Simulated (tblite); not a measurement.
Geometry relaxation, with input and output: C$_{2}$HN$_{2}$ (charge +1) (part 1 of 2)

C$_{2}$HN$_{2}$, charge +1, computed with GFN2-xTB geometry optimisation, gas phase (tblite 0.8.0).

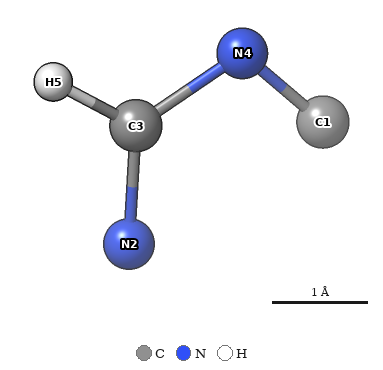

The input geometry (ball-and-stick view, seen at a tilt; atoms are numbered from 1 in the order of the input). Bond lengths as drawn: C–H 1.10 Å and C–N 1.24 to 1.36 Å.

Input file:
```
{"job": {"kind": "relax", "xc": "GFN2-xTB", "basis": "xTB"}, "charge": 1, "multiplicity": 1}
C      1.018400    -0.466700     0.066600
N     -1.180400     0.552500    -0.025900
C     -0.096800     1.305500     0.133200
N      1.156000     0.767400     0.153900
H     -0.189100     2.400500     0.220900
```

The first line tells a small driver script what to run in tblite; the rest is the geometry in Å.

Machine: 1 CPU thread, shared host.

Command:
```bash
OMP_NUM_THREADS=1 python <driver script> task.json out
```

What the program printed:
```
step      E/eV     max force
  0    -266.31912    7.336
  1    -266.66148    9.018
  2    -267.17097    3.170
  3    -267.35832    2.426
  4    -268.20237    2.993
  5    -268.65628    3.843
  6    -268.77161    2.630
  7    -268.87800    1.788
  8    -268.94595    1.722
  9    -269.01501    1.706
 10    -269.05304    1.101
 11    -269.06786    0.541
 12    -269.07466    0.277
 13    -269.07869    0.342
 14    -269.08826    0.674
 15    -269.06133    4.108
 16    -269.12319    1.375
 17    -269.17608    1.206
 18    -269.00645    2.336
 19    -269.19041    1.419
 20    -269.34818    5.432
 21    -269.57912    4.007
 22    -268.96231   17.101
 23    -269.78813    5.050
 24    -269.83586    4.377
 25    -269.96608    4.993
 26    -270.41578    6.755
 27    -270.52090    5.050
 28    -270.78922    4.598
 29    -271.02062    3.094
 30    -271.24357    2.121
 31    -271.35786    2.152
 32    -271.37847    3.087
 33    -271.39778    2.609
 34    -271.40579    2.546
 35    -271.41634    2.322
 36    -271.41922    2.341
 37    -271.41867    2.435
 38    -271.41936    2.321
 39    -271.41952    2.306
 40    -271.42142    2.180
 41    -271.42391    2.090
 42    -271.42806    2.058
 43    -271.43279    2.181
 44    -271.43815    2.365
 45    -271.44214    2.446
 46    -271.44976    2.800
 47    -271.46675    3.260
 48    -271.50893    4.329
 49    -271.56147    4.393
 50    -271.70686    4.944
 51    -271.95765    3.981
 52    -271.99043    2.272
 53    -272.03468    4.062
 54    -272.07546    2.919
 55    -271.86547    5.872
 56    -272.12199    0.773
 57    -272.13454    1.040
 58    -272.16485    1.651
 59    -272.20796    1.767
 60    -272.25396    0.742
 61    -272.26992    0.615
 62    -272.27721    0.148
 63    -272.27785    0.371
 64    -272.27890    0.139
 65    -272.27906    0.129
 66    -272.27931    0.086
 67    -272.27957    0.183
 68    -272.27996    0.107
 69    -272.28036    0.131
 70    -272.28066    0.074
 71    -272.28076    0.031
 72    -272.28081    0.012
 73    -272.28081    0.006
```

Trajectory as extended XYZ (Å, eV, eV/Å), 74 frames, from step=0 to step=73:
```
5
Properties=species:S:1:pos:R:3:forces:R:3 step=0 energy=-266.31912
C     1.0184   -0.4667    0.0666    2.1190   4.2870   0.3790
N    -1.1804    0.5525   -0.0259    4.7410   4.7420   0.8790
C    -0.0968    1.3055    0.1332   -6.0250  -4.0660  -0.9950
N     1.1560    0.7674    0.1539   -0.7430  -5.2990  -0.3070
H    -0.1891    2.4005    0.2209   -0.0920   0.3360   0.0450
5
Properties=species:S:1:pos:R:3:forces:R:3 step=1 energy=-266.66148
C     1.0487   -0.4055    0.0720    2.1130  -8.7540  -0.4710
N    -1.1127    0.6203   -0.0133   -7.2230  -2.6880  -0.7720
C    -0.1829    1.2474    0.1190    4.9130   4.9150   0.7180
N     1.1454    0.6917    0.1495   -0.0610   7.2610   0.5590
H    -0.1904    2.4053    0.2215    0.2580  -0.7330  -0.0340
5
Properties=species:S:1:pos:R:3:forces:R:3 step=2 energy=-267.17097
C     1.0653   -0.4596    0.0693    2.3110   2.0150   0.2540
N    -1.1560    0.6074   -0.0175   -0.2180   1.8280   0.1910
C    -0.1564    1.2760    0.1227   -0.9490  -0.7440  -0.2550
N     1.1441    0.7347    0.1529   -1.1860  -2.9340  -0.1880
H    -0.1887    2.4008    0.2213    0.0420  -0.1660  -0.0020
5
Properties=species:S:1:pos:R:3:forces:R:3 step=3 energy=-267.35832
C     1.1001   -0.4547    0.0714    2.4190  -0.1310   0.1240
N    -1.1740    0.6259   -0.0166    0.0460   2.0430   0.2160
C    -0.1594    1.2768    0.1208   -1.3490  -0.8400  -0.2680
N     1.1291    0.7142    0.1519   -1.1800  -0.9670  -0.0720
H    -0.1876    2.3971    0.2212    0.0650  -0.1050   0.0000
5
Properties=species:S:1:pos:R:3:forces:R:3 step=4 energy=-268.20237
C     1.2992   -0.4708    0.0808    2.3220  -1.8890   0.0170
N    -1.2524    0.7452   -0.0086   -2.0970   0.5540  -0.1300
C    -0.2009    1.2672    0.1075    0.9240  -0.0330   0.1170
N     1.0434    0.6380    0.1480   -1.3740   1.2780  -0.0080
H    -0.1812    2.3796    0.2209    0.2250   0.0900   0.0040
5
Properties=species:S:1:pos:R:3:forces:R:3 step=5 energy=-268.65628
C     1.4982   -0.4889    0.0903   -1.1310   3.6640   0.2560
N    -1.3442    0.8552   -0.0030   -0.9180   0.7820  -0.0700
C    -0.2258    1.2573    0.0971    0.1990  -1.3030   0.0810
N     0.9531    0.5703    0.1436    1.6110  -3.3510  -0.2680
H    -0.1732    2.3653    0.2207    0.2390   0.2080   0.0010
5
Properties=species:S:1:pos:R:3:forces:R:3 step=6 energy=-268.77161
C     1.5312   -0.4819    0.0936   -0.7650   2.5100   0.1780
N    -1.3827    0.8899   -0.0035    1.0950   1.1260   0.0960
C    -0.2271    1.2406    0.0968   -1.1770  -1.4270  -0.0210
N     0.9541    0.5451    0.1411    0.6450  -2.0210  -0.2150
H    -0.1673    2.3655    0.2207    0.2020  -0.1890  -0.0380
5
Properties=species:S:1:pos:R:3:forces:R:3 step=7 energy=-268.87800
C     1.5717   -0.4673    0.0989   -0.0700   0.9520   0.0810
N    -1.4187    0.9449   -0.0038    1.5780   0.8280   0.1410
C    -0.2414    1.2077    0.0979   -1.0300  -0.7950  -0.0300
N     0.9524    0.5153    0.1361   -0.6170  -0.3390  -0.1190
H    -0.1558    2.3586    0.2196    0.1390  -0.6460  -0.0730
5
Properties=species:S:1:pos:R:3:forces:R:3 step=8 energy=-268.94595
C     1.6309   -0.4505    0.1053   -0.7060   1.3570   0.0560
N    -1.4508    1.0112   -0.0027    1.6270   0.5410   0.1550
C    -0.2586    1.1741    0.0986   -0.7440  -0.4610  -0.0600
N     0.9292    0.4851    0.1300   -0.2020  -0.6550  -0.0720
H    -0.1425    2.3393    0.2175    0.0240  -0.7820  -0.0790
5
Properties=species:S:1:pos:R:3:forces:R:3 step=9 energy=-269.01501
C     1.6499   -0.4166    0.1115    0.7690  -0.6010  -0.0120
N    -1.4572    1.0745   -0.0018    0.2780   0.1580   0.0730
C    -0.2738    1.1305    0.1033    0.4520   0.2330  -0.0560
N     0.9146    0.4678    0.1226   -1.4280   0.9320   0.0500
H    -0.1254    2.3030    0.2132   -0.0710  -0.7220  -0.0550
5
Properties=species:S:1:pos:R:3:forces:R:3 step=10 energy=-269.05304
C     1.7034   -0.3885    0.1184   -0.6010   0.6580  -0.0280
N    -1.4762    1.1487    0.0011    1.0810   0.1280   0.1630
C    -0.2838    1.0951    0.1038   -0.5310   0.2260  -0.1930
N     0.8766    0.4423    0.1163    0.3260  -0.5730   0.0960
H    -0.1119    2.2616    0.2090   -0.2750  -0.4400  -0.0380
5
Properties=species:S:1:pos:R:3:forces:R:3 step=11 energy=-269.06786
C     1.6963   -0.3831    0.1182   -0.2910   0.3550  -0.0230
N    -1.4639    1.1509    0.0027   -0.0610   0.1790   0.0600
C    -0.2827    1.0971    0.1026    0.2460   0.0560  -0.1110
N     0.8726    0.4453    0.1174    0.3200  -0.4270   0.0890
H    -0.1141    2.2490    0.2078   -0.2150  -0.1630  -0.0140
5
Properties=species:S:1:pos:R:3:forces:R:3 step=12 energy=-269.07466
C     1.7042   -0.3714    0.1195    0.0410  -0.0130  -0.0220
N    -1.4645    1.1778    0.0052    0.1900   0.1330   0.0710
C    -0.2827    1.0867    0.1007   -0.1620  -0.0020  -0.1310
N     0.8653    0.4373    0.1175    0.1610  -0.2110   0.0780
H    -0.1141    2.2288    0.2058   -0.2300   0.0930   0.0040
5
Properties=species:S:1:pos:R:3:forces:R:3 step=13 energy=-269.07869
C     1.7156   -0.3649    0.1204    0.0390  -0.0470  -0.0180
N    -1.4657    1.2002    0.0078    0.2830   0.1030   0.0640
C    -0.2855    1.0794    0.0975   -0.1500  -0.1540  -0.1100
N     0.8607    0.4278    0.1185    0.0680  -0.1440   0.0520
H    -0.1169    2.2166    0.2044   -0.2410   0.2430   0.0120
5
Properties=species:S:1:pos:R:3:forces:R:3 step=14 energy=-269.08826
C     1.7409   -0.3522    0.1219    0.0260  -0.0900  -0.0010
N    -1.4650    1.2508    0.0146    0.6710   0.0380   0.0500
C    -0.2899    1.0598    0.0885   -0.2480  -0.3780  -0.0370
N     0.8515    0.4052    0.1219   -0.1280  -0.0310  -0.0270
H    -0.1293    2.1957    0.2018   -0.3210   0.4610   0.0150
5
Properties=species:S:1:pos:R:3:forces:R:3 step=15 energy=-269.06133
C     1.8261   -0.3106    0.1260   -1.1570   0.5940   0.0700
N    -1.4485    1.4288    0.0409    3.9380  -1.1680  -0.0330
C    -0.3001    0.9866    0.0535   -2.3690  -0.1520   0.2730
N     0.8193    0.3241    0.1361    0.3330  -0.5110  -0.3580
H    -0.1886    2.1302    0.1923   -0.7450   1.2370   0.0480
5
Properties=species:S:1:pos:R:3:forces:R:3 step=16 energy=-269.12319
C     1.7711   -0.3429    0.1208    0.5260  -0.4950   0.0450
N    -1.4444    1.3219    0.0295    0.6710   0.0940  -0.0510
C    -0.2896    1.0345    0.0660    0.4490  -1.0190   0.2450
N     0.8471    0.3673    0.1341   -1.1750   0.6660  -0.2560
H    -0.1760    2.1784    0.1982   -0.4710   0.7540   0.0170
5
Properties=species:S:1:pos:R:3:forces:R:3 step=17 energy=-269.17608
C     1.7905   -0.3355    0.1207    0.3570  -0.3460   0.0700
N    -1.4261    1.3665    0.0381    1.1160   0.0850  -0.0790
C    -0.2854    1.0137    0.0545    0.2070  -1.1330   0.3560
N     0.8384    0.3449    0.1394   -1.0030   0.4850  -0.3670
H    -0.2092    2.1696    0.1959   -0.6780   0.9090   0.0190
5
Properties=species:S:1:pos:R:3:forces:R:3 step=18 energy=-269.00645
C     1.7207   -0.3592    0.1232   -1.2870   1.1290  -0.0570
N    -1.5013    1.1849    0.0012    2.3170  -0.0940   0.2810
C    -0.2973    1.0838    0.1061   -2.1710   0.2650  -0.3760
N     0.8500    0.4411    0.1128    1.4730  -1.4430   0.1400
H    -0.0639    2.2087    0.2054   -0.3330   0.1430   0.0120
5
Properties=species:S:1:pos:R:3:forces:R:3 step=19 energy=-269.19041
C     1.7933   -0.3344    0.1217   -0.1540   0.0220   0.0680
N    -1.4254    1.3665    0.0366    1.4170   0.0530  -0.0460
C    -0.2826    1.0085    0.0579   -0.3680  -0.7920   0.2860
N     0.8324    0.3462    0.1365   -0.1420  -0.1020  -0.3130
H    -0.2095    2.1723    0.1960   -0.7530   0.8190   0.0050
5
Properties=species:S:1:pos:R:3:forces:R:3 step=20 energy=-269.34818
C     1.8657   -0.3092    0.1201   -0.9090   0.3680   0.1840
N    -1.3497    1.5482    0.0723    4.8960  -2.3040  -0.4730
C    -0.2684    0.9336    0.0094   -2.8630   0.0670   0.9370
N     0.8148    0.2515    0.1604   -0.0990  -0.1210  -0.8110
H    -0.3542    2.1351    0.1865   -1.0250   1.9910   0.1630
5
Properties=species:S:1:pos:R:3:forces:R:3 step=21 energy=-269.57912
C     1.8657   -0.3255    0.1140    0.4340  -0.3280   0.1900
N    -1.2876    1.5656    0.0840    2.7030  -2.8550  -0.7760
C    -0.2459    0.9268   -0.0093   -1.4590  -0.8990   1.2490
N     0.8277    0.2269    0.1730   -1.7260   0.7880  -1.0520
H    -0.4518    2.1654    0.1871    0.0470   3.2930   0.3880
5
Properties=species:S:1:pos:R:3:forces:R:3 step=22 energy=-268.96231
C     1.7781   -0.4037    0.0982    5.6580  -4.2610  -0.1710
N    -1.2210    1.3774    0.0710  -12.0870   6.9170   0.6550
C    -0.2122    0.9964   -0.0008   15.1580  -7.9060   0.4190
N     0.8888    0.2746    0.1768   -6.7770   4.8770  -0.8420
H    -0.5255    2.3145    0.2034   -1.9510   0.3730  -0.0610
5
Properties=species:S:1:pos:R:3:forces:R:3 step=23 energy=-269.78813
C     1.8427   -0.3493    0.1048    2.8020  -1.6920   0.0780
N    -1.2603    1.5153    0.0883    0.4240  -0.1840  -0.4730
C    -0.2369    0.9355   -0.0185    1.9770  -2.8050   1.2930
N     0.8494    0.2293    0.1780   -4.3410   2.3180  -1.1350
H    -0.4867    2.2283    0.1961   -0.8620   2.3630   0.2370
5
Properties=species:S:1:pos:R:3:forces:R:3 step=24 energy=-269.83586
C     1.8747   -0.3393    0.0995    0.9860  -0.5870   0.2120
N    -1.2261    1.5577    0.1020   -0.5870  -2.1950  -0.8310
C    -0.2454    0.9092   -0.0378    2.1050  -2.9660   1.5980
N     0.8353    0.1929    0.1858   -3.0130   1.4310  -1.4960
H    -0.5304    2.2387    0.1992    0.5090   4.3160   0.5170
5
Properties=species:S:1:pos:R:3:forces:R:3 step=25 energy=-269.96608
C     1.8734   -0.3394    0.0919    1.7200  -0.9380   0.1770
N    -1.2091    1.5486    0.1110   -0.8270  -1.0460  -0.6670
C    -0.2503    0.8938   -0.0496    3.1600  -3.4800   1.6830
N     0.8372    0.1803    0.1881   -3.8860   1.7880  -1.6090
H    -0.5431    2.2759    0.2072   -0.1660   3.6750   0.4160
5
Properties=species:S:1:pos:R:3:forces:R:3 step=26 energy=-270.41578
C     1.8917   -0.3223    0.0527    3.3680  -1.3700   0.0830
N    -1.1006    1.5581    0.1674    0.1630   0.3610  -0.6570
C    -0.2775    0.7890   -0.1195    3.8020  -2.9690   2.6210
N     0.8302    0.0857    0.2012   -6.0170   2.1320  -2.2100
H    -0.6356    2.4487    0.2470   -1.3160   1.8460   0.1640
5
Properties=species:S:1:pos:R:3:forces:R:3 step=27 energy=-270.52090
C     1.9249   -0.2867    0.0087    0.4580  -0.3400   0.5260
N    -0.9715    1.5841    0.2291    2.3520  -0.7580  -1.9120
C    -0.3162    0.6709   -0.1845    1.8830   1.0210   4.5730
N     0.7994   -0.0294    0.2046   -3.3260   1.0930  -3.0290
H    -0.7284    2.6204    0.2907   -1.3670  -1.0160  -0.1580
5
Properties=species:S:1:pos:R:3:forces:R:3 step=28 energy=-270.78922
C     1.9018   -0.2754    0.0200    1.5620  -0.6270   0.3010
N    -0.9879    1.5756    0.2056    0.0890   1.2030  -0.6100
C    -0.3069    0.7035   -0.1382    3.2990  -1.8060   2.6450
N     0.7851    0.0034    0.1801   -3.5790   0.8080  -2.3120
H    -0.6839    2.5521    0.2812   -1.3710   0.4220  -0.0240
5
Properties=species:S:1:pos:R:3:forces:R:3 step=29 energy=-271.02062
C     1.8851   -0.2356    0.0124    1.7040  -0.6890   0.2170
N    -0.9274    1.5962    0.2101   -0.5890   0.5090  -0.4540
C    -0.3158    0.6693   -0.1039    2.3000  -0.9700   1.8280
N     0.7487   -0.0301    0.1357   -2.3920  -0.0680  -1.6120
H    -0.6825    2.5595    0.2943   -1.0220   1.2180   0.0210
5
Properties=species:S:1:pos:R:3:forces:R:3 step=30 energy=-271.24357
C     1.8825   -0.1815   -0.0130   -1.4390  -0.6540   0.2430
N    -0.7906    1.6368    0.2318   -0.3590   0.0380  -0.4540
C    -0.3416    0.6060   -0.0539    1.3470   0.8890   1.3760
N     0.6917   -0.1458    0.0551    1.2740  -0.3560  -1.0790
H    -0.7338    2.6437    0.3287   -0.8240   0.0830  -0.0860
5
Properties=species:S:1:pos:R:3:forces:R:3 step=31 energy=-271.35786
C     1.8605   -0.1896   -0.0190    1.4660  -0.8800   0.0350
N    -0.7378    1.6555    0.2364   -0.5490   0.8050  -0.2010
C    -0.3260    0.6105   -0.0205    1.7280  -0.0450   0.8930
N     0.6965   -0.1903    0.0153   -1.9850   0.5370  -0.6340
H    -0.7851    2.6731    0.3365   -0.6590  -0.4170  -0.0940
5
Properties=species:S:1:pos:R:3:forces:R:3 step=32 energy=-271.37847
C     1.8593   -0.1930   -0.0141    0.9400  -0.9090  -0.0320
N    -0.7339    1.6788    0.2292   -0.6020  -0.2130  -0.1290
C    -0.3202    0.6343    0.0159    2.5960  -1.6470   0.2790
N     0.6900   -0.2133   -0.0160   -2.1760   1.4180  -0.2480
H    -0.7871    2.6525    0.3337   -0.7570   1.3490   0.1310
5
Properties=species:S:1:pos:R:3:forces:R:3 step=33 energy=-271.39778
C     1.8543   -0.1907   -0.0213    1.0960  -0.9540  -0.0190
N    -0.7099    1.6766    0.2375   -0.6560   0.6220  -0.0820
C    -0.3150    0.6266    0.0060    2.2590  -1.2280   0.4430
N     0.6856   -0.2242   -0.0126   -2.0550   1.2920  -0.3470
H    -0.8068    2.6709    0.3391   -0.6450   0.2680   0.0050
5
Properties=species:S:1:pos:R:3:forces:R:3 step=34 energy=-271.40579
C     1.8495   -0.1926   -0.0237    1.6050  -0.9750  -0.0040
N    -0.7056    1.6767    0.2412   -0.5670   0.3010  -0.1710
C    -0.3062    0.6290   -0.0040    1.8600  -0.7840   0.6280
N     0.6845   -0.2216   -0.0036   -2.2510   1.0980  -0.4550
H    -0.8141    2.6678    0.3388   -0.6460   0.3590   0.0030
5
Properties=species:S:1:pos:R:3:forces:R:3 step=35 energy=-271.41634
C     1.8438   -0.1948   -0.0309    1.4830  -1.0400   0.0090
N    -0.6829    1.6829    0.2504   -0.6350   0.4560  -0.1680
C    -0.2898    0.6386   -0.0129    1.6840  -0.9440   0.7090
N     0.6762   -0.2352    0.0011   -1.9250   1.1800  -0.5440
H    -0.8391    2.6677    0.3410   -0.6070   0.3480  -0.0070
5
Properties=species:S:1:pos:R:3:forces:R:3 step=36 energy=-271.41922
C     1.8425   -0.1972   -0.0357    1.2970  -1.0780   0.0180
N    -0.6697    1.6908    0.2566   -0.5180   0.0560  -0.2420
C    -0.2800    0.6465   -0.0160    1.6290  -0.9630   0.7880
N     0.6725   -0.2455    0.0019   -1.7820   1.4040  -0.5760
H    -0.8571    2.6646    0.3419   -0.6250   0.5810   0.0120
5
Properties=species:S:1:pos:R:3:forces:R:3 step=37 energy=-271.41867
C     1.8437   -0.1983   -0.0368    1.3490  -1.0730   0.0190
N    -0.6701    1.6898    0.2580   -0.6100   0.2970  -0.1850
C    -0.2792    0.6490   -0.0170    1.7680  -1.2690   0.7410
N     0.6743   -0.2439    0.0030   -1.8750   1.4370  -0.5900
H    -0.8605    2.6625    0.3415   -0.6320   0.6080   0.0160
5
Properties=species:S:1:pos:R:3:forces:R:3 step=38 energy=-271.41936
C     1.8421   -0.1971   -0.0353    1.2900  -1.0790   0.0180
N    -0.6700    1.6909    0.2561   -0.5070   0.0270  -0.2480
C    -0.2800    0.6463   -0.0159    1.6050  -0.9240   0.7920
N     0.6720   -0.2457    0.0018   -1.7640   1.3950  -0.5740
H    -0.8560    2.6649    0.3419   -0.6250   0.5800   0.0120
5
Properties=species:S:1:pos:R:3:forces:R:3 step=39 energy=-271.41952
C     1.8418   -0.1972   -0.0348    1.2840  -1.0800   0.0180
N    -0.6704    1.6911    0.2555   -0.4940  -0.0020  -0.2540
C    -0.2800    0.6460   -0.0157    1.5830  -0.8840   0.7960
N     0.6716   -0.2461    0.0017   -1.7490   1.3900  -0.5710
H    -0.8548    2.6654    0.3419   -0.6240   0.5760   0.0110
```

Timing: the GFN2-xTB geometry optimisation behind this (5 atoms in its input) took 0.19 s of wall time on one thread of Arm Neoverse V1. The machine was shared with other jobs.
